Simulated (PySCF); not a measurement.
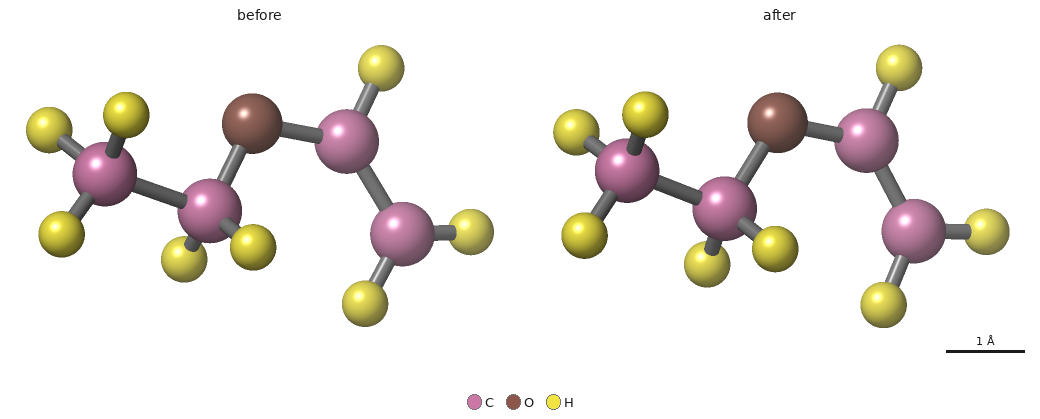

The structure of C4H8O before (left) and after (right) a relaxation, at one scale.

Style: ball-and-stick. Shown at a tilt.

The start comes from MMFF94s. Its atoms were then displaced at random by about 0.03 Å.

Method: PySCF 2.14.0, density-fitted response routines, PBE0-D3(BJ)/def2-SVP geometry optimisation, gas phase. 

Describe what moved and what it gained.

Answer. After 6 geometry steps the energy has fallen by 1.057 eV. The largest move after the best rigid fit is that of a C atom, 0.12 Å. Largest moves by element: C 0.12 Å, H 0.10 Å, O 0.07 Å. Among the contacts that change: C–C 1.617 → 1.508 Å, C–H 1.010 → 1.106 Å, C–C 1.413 → 1.338 Å, C–O 1.336 → 1.410 Å. Among the angles between lasting bonds that change: C–C–H 102.1° → 111.1°, H–C–H 115.8° → 107.0°, C–C–H 103.5° → 111.2°. Cost: 30 s on 1 thread of Arm Neoverse V1 (shared host).
